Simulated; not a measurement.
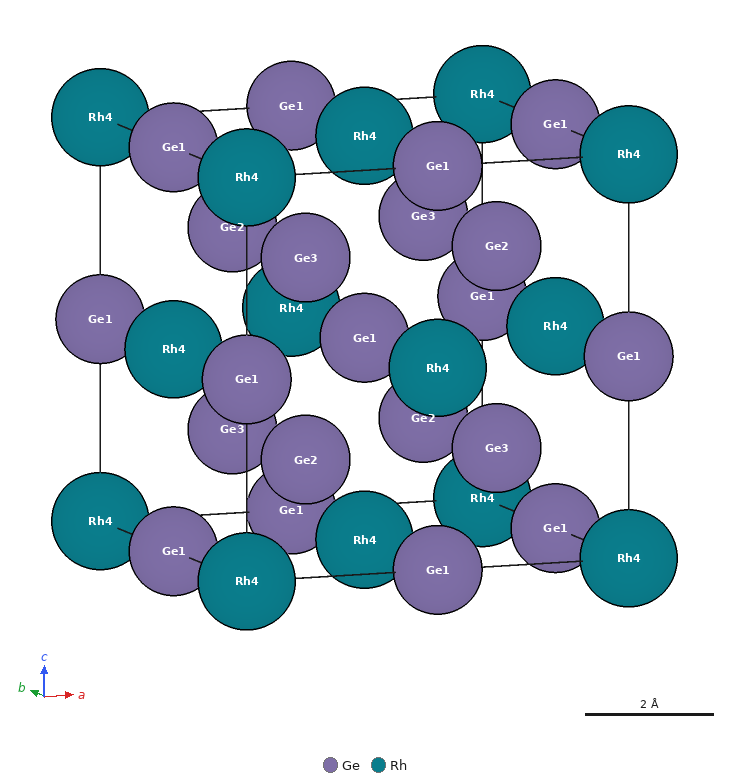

**Figure 1.** The structure (spheres-only view of the cell 4 times as large as that of the calculation, set on its symmetry axes, seen slightly off an axis; atoms are numbered from 1 in the order of the input).

# Single-point calculation of Ge₃Rh

The run: single-point calculation of Ge₃Rh (Fm-3m, 4 atoms in the cell). Method and program: DFT, PBE, plane waves, PAW, no spin polarisation.

The structure was made by swapping elements on the sites of another compound; it need not be a known phase. Figures and captions count atoms from 1; the log counts them from 0 in places.

**Input file**
```yaml
crystal:
  lattice:
    - [0.0, 3.2199699433, 3.2199699433]
    - [3.2199699433, 0.0, 3.2199699433]
    - [3.2199699433, 3.2199699433, 0.0]
  atoms:
    - { symbol: Ge, position: [0.5, 0.5, 0.5] }
    - { symbol: Ge, position: [0.25, 0.25, 0.25] }
    - { symbol: Ge, position: [0.75, 0.75, 0.75] }
    - { symbol: Rh, position: [0.0, 0.0, 0.0] }
basis:
  ecutwfc: 420
kpoints:
  mp_grid: { grid: [12, 12, 12] }
hamiltonian:
  xc: pbe
scf:
  occupations: { method: gaussian, width: 0.1 }
  initial_density: { chi_scale: 0.1 }
output:
  forces: true
  eigenvalues: true
  stress: true
```

Run on 1 thread of Intel Xeon (Granite Rapids), 192 GiB of memory available, shared host.

Launched with:
```bash
dft run input.yaml --threads 1 --pin off --max-ram 2560MiB --backend cpu --events-out ev --progress --plain --runs-dir out
```

**What the program printed**
```
Engine: dft, x86_64-unknown-linux-gnu
Pseudopotentials: kind: paw
Pseudopotential: Ge, paw, valence charge 14, recommended cutoff 420 eV (normal), Ge.paw
Pseudopotential: Rh, paw, valence charge 17, recommended cutoff 420 eV (normal), Rh.paw
Functional definition: PBE
  parameter kappa = 0.804
  parameter beta = 0.06672455060314922
  exchange = pbe_x(kappa = kappa, mu = beta*pi^2/3)
  correlation = pbe_c(beta = beta)
Crystal: 4 atoms, lattice volume = 66.771 Å³
Basis set: ecut = 420 eV, 1291 PW (Γ), exchange–correlation on 64×64×64 points (8 copies of the dense FFT grid, shifted against one another)
Bands: 36, of which v1, the nominal top of the filled ones, is band 30 counted from 1 (29 counted from 0)
Symmetry: 48 space group operations
Space group: Fm-3m (ITA 225), of the structure as read, at distance tolerance 4.1e-5 Å
k-points: 72 of 1728
Non-local potential: Ge, projectors of the file, l = 0: 2, l = 1: 2, l = 2: 3, l = 3: 1
Non-local potential: Rh, projectors of the file, l = 0: 3, l = 1: 2, l = 2: 2, l = 3: 1
PAW form: soft (Blöchl's): semilocal exchange-correlation on the pseudo side does not see the compensation charge
PAW one-centre angular grid: Ge, 590 points (default); XC on 64 Gauss nodes
PAW one-centre angular grid: Rh, 590 points (default); XC on 64 Gauss nodes
Initial density: superposition of atomic densities (chi_scale 0.1, normalization cell, long waves kept (reshape's long-wave potential 0.00 eV rms))
Initial wavefunctions: pseudopotential atomic-orbital guess
Functional: x = pbe(κ = 0.804, μ = 0.2195149727645171), c = pbe(β = 0.06672455060314922)
SCF iter   1: F=—  HF=-19288.745051 eV  |F-HF|=—  |Δ(HF+E_count)|=         —  Δρ=1.07e-1  dr2=1.18e1  ethr=3.10e-3  ⟨swp⟩=4.7  Hψ=8571  notcnv=0
preconditioner: auto → Kerker (q_TF=auto, 2.673 Å⁻¹)  [metal: Δε(μ)=0.031 eV  Ē_g=19.812 eV  σ=0.100 eV  W_gap=0.17  n_scr=14 (ndim 8)  ℏωp=32.5 eV  f_vac=0.000  D(μ)=1.41/eV (n_scr^D=14)]
SCF iter   2: F=—  HF=-19287.736655 eV  |F-HF|=—  |Δ(HF+E_count)|=    1.01e0  Δρ=4.91e-2  dr2=2.66e0  ethr=3.10e-3  ⟨swp⟩=2.0  Hψ=3836  notcnv=0  defer=95
SCF iter   3: F=—  HF=-19287.465616 eV  |F-HF|=—  |Δ(HF+E_count)|=   2.71e-1  Δρ=6.75e-3  dr2=3.86e-2  ethr=3.10e-3  ⟨swp⟩=2.0  Hψ=3210  notcnv=0  defer=96
SCF iter   4: F=—  HF=-19287.463892 eV  |F-HF|=—  |Δ(HF+E_count)|=   1.72e-3  Δρ=1.68e-3  dr2=1.70e-3  ethr=6.54e-5  ⟨swp⟩=3.0  Hψ=5579  notcnv=0  defer=100
SCF iter   5: F=—  HF=-19287.462241 eV  |F-HF|=—  |Δ(HF+E_count)|=   1.65e-3  Δρ=6.85e-4  dr2=5.52e-4  ethr=2.88e-6  ⟨swp⟩=2.0  Hψ=4199  notcnv=0  defer=100
SCF iter   6: F=—  HF=-19287.462189 eV  |F-HF|=—  |Δ(HF+E_count)|=   5.26e-5  Δρ=2.80e-4  dr2=1.15e-4  ethr=9.36e-7  ⟨swp⟩=2.0  Hψ=3123  notcnv=0  defer=100
SCF iter   7: F=—  HF=-19287.462171 eV  |F-HF|=—  |Δ(HF+E_count)|=   1.78e-5  Δρ=5.24e-5  dr2=1.59e-6  ethr=1.95e-7  ⟨swp⟩=2.0  Hψ=3032  notcnv=0  defer=100
SCF iter   8: F=—  HF=-19287.462182 eV  |F-HF|=—  |Δ(HF+E_count)|=   1.11e-5  Δρ=1.65e-5  dr2=1.91e-7  ethr=2.69e-9  ⟨swp⟩=2.8  Hψ=4787  notcnv=0  defer=100
SCF iter   9: F=-19287.462182 eV  HF=-19287.462182 eV  |F-HF|=5.82e-8  |Δ(HF+E_count)|=   8.67e-9  Δρ=5.64e-6  dr2=1.60e-8  ethr=1.69e-10  ⟨swp⟩=8.4  Hψ=9818  notcnv=0
SCF 1 converged in 9 iterations: F = -19287.462182 eV  dr2 = 1.60e-8
  greatest PAW one-centre occupation: 1.000 electrons in one spin orbital (limit 2), on the Rh atom at site 3 (counted from 0), in its partial waves of l = 0
SCF converged after 9 iterations
Free energy (F): -19287.462182 eV
Harris-Foulkes:  -19287.462182 eV  (|F-HF|=5.82e-8)
Internal energy: -19287.456777 eV  (E = F + TS)
E sigma→0 (E₀):  -19287.459479 eV
Entropy (-TS):   -0.005405 eV (-1.351 meV/atom)
Fermi energy:    14.177731 eV
--- Per-component energies (eV) ---
  E_band       = -430.258839
  E_kinetic    = 907.047658
  E_local      = -7928.948329  (includes V_loc(G=0)·N_el)
  E_nonlocal   = 1604.050827
  E_hartree    = 3327.430078
  E_xc         = -449.485395
  E_vxc        = -473.196695  (∫ρ·V_xc dr)
  E_paw        = -9638.251470  (= ΣΔE_a)
  E_vpaw       = -1194.074368  (= ΣTr[D̂ρ^β])
  E_aug_tail   = 0.002022  (compensation charges beyond the density's cutoff)
  E_ewald      = -7109.302168
  E_smearing   = -0.005405  (= −TS)
  E_closure    = 0.000000  (closes the sum)
  Σ components = -19287.462182   (vs F -19287.462182, Δ=0.00e0)
--- Forces (eV/Å), atoms counted from 1 ---
  atom   1  Ge     0.00000000     0.00000000     0.00000000
  atom   2  Ge     0.00000000    -0.00000000    -0.00000000
  atom   3  Ge     0.00000000     0.00000000     0.00000000
  atom   4  Rh    -0.00000000    -0.00000000     0.00000000
  max |Σ_I F_I| component: 1.02e-16 eV/Å
--- Stress (GPa, compression-positive) ---
       -0.000706       0.000000      -0.000000
       -0.000000      -0.000706      -0.000000
       -0.000000       0.000000      -0.000706
  P = ⅓ Tr σ = -0.0007 GPa (-0.007 kbar)
--- Band table (eV; the first three rows and the last of 72) ---
  k-point 0: bands = ["-63.9014", "-31.8241", "-31.8241", "-31.8241", "-10.7847", "-10.7847", "-10.7847", "-10.7663", "-10.7663", "-10.5395", "-10.5395", "-10.5395", "-10.5376", "-10.5376", "-10.4937", "-10.4937", "-10.4937", "-10.4762", "-10.4762", "1.0053", "8.8560", "9.9928", "9.9928", "9.9928", "10.7878", "11.9459", "11.9459", "12.8257", "12.8257", "12.8257", "16.0370", "16.0370", "16.0370", "16.6759", "16.6759", "16.6759"]
  k-point 1: bands = ["-63.9014", "-31.8242", "-31.8241", "-31.8241", "-10.7851", "-10.7851", "-10.7847", "-10.7657", "-10.7657", "-10.5395", "-10.5395", "-10.5381", "-10.5360", "-10.5360", "-10.4953", "-10.4941", "-10.4941", "-10.4773", "-10.4773", "1.0796", "8.3834", "9.9994", "9.9994", "10.1624", "10.6513", "11.7385", "11.7385", "13.1056", "13.1056", "13.3414", "15.3571", "15.7396", "15.7396", "16.8905", "16.8905", "17.2818"]
  k-point 2: bands = ["-63.9014", "-31.8245", "-31.8242", "-31.8242", "-10.7863", "-10.7863", "-10.7845", "-10.7640", "-10.7640", "-10.5382", "-10.5382", "-10.5341", "-10.5329", "-10.5329", "-10.4999", "-10.4954", "-10.4954", "-10.4804", "-10.4804", "1.3011", "7.5245", "9.5868", "9.9957", "9.9957", "11.4383", "11.4716", "11.4716", "13.5318", "13.5907", "13.5907", "15.1748", "15.1748", "15.2612", "17.2921", "17.2921", "17.9592"]
  k-point 71: bands = ["-63.9014", "-31.8250", "-31.8250", "-31.8246", "-10.7933", "-10.7867", "-10.7867", "-10.7578", "-10.7535", "-10.5339", "-10.5329", "-10.5329", "-10.5283", "-10.5145", "-10.5071", "-10.5071", "-10.4934", "-10.4934", "-10.4876", "4.5647", "4.9680", "4.9680", "8.1329", "11.1797", "11.1797", "11.9000", "12.1696", "12.7449", "14.1432", "14.5294", "14.5294", "16.4668", "18.1848", "19.8932", "19.8932", "19.9339"]
```

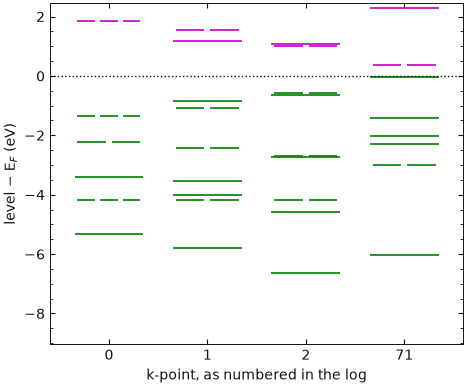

**Figure 2.** Kohn–Sham levels near the Fermi level (dotted) at the few k-points that the log prints; levels within 0.02 eV of each other stand side by side. The system is metallic on the full mesh.

**Results in brief**

```json
{"quantity": "outcome", "value": "converged"}
{"quantity": "space group (tolerance 0.01 Å)", "value": "Fm-3m (225)"}
{"quantity": "electrons treated", "value": "59"}
{"quantity": "free energy", "value": "−19287.4622 eV"}
{"quantity": "Fermi energy", "value": "14.178 eV"}
{"quantity": "gap on the k-point mesh", "value": "none (metallic)"}
{"quantity": "pressure", "value": "0.00 GPa"}
{"quantity": "largest force (length of the vector)", "value": "under 0.001 eV/Å"}
{"quantity": "wall time", "value": "4.7 s"}
{"quantity": "peak memory", "value": "0.45 GiB"}
```

Settings chosen away from the usual ones: scf.initial_density.chi_scale set to 0.1.
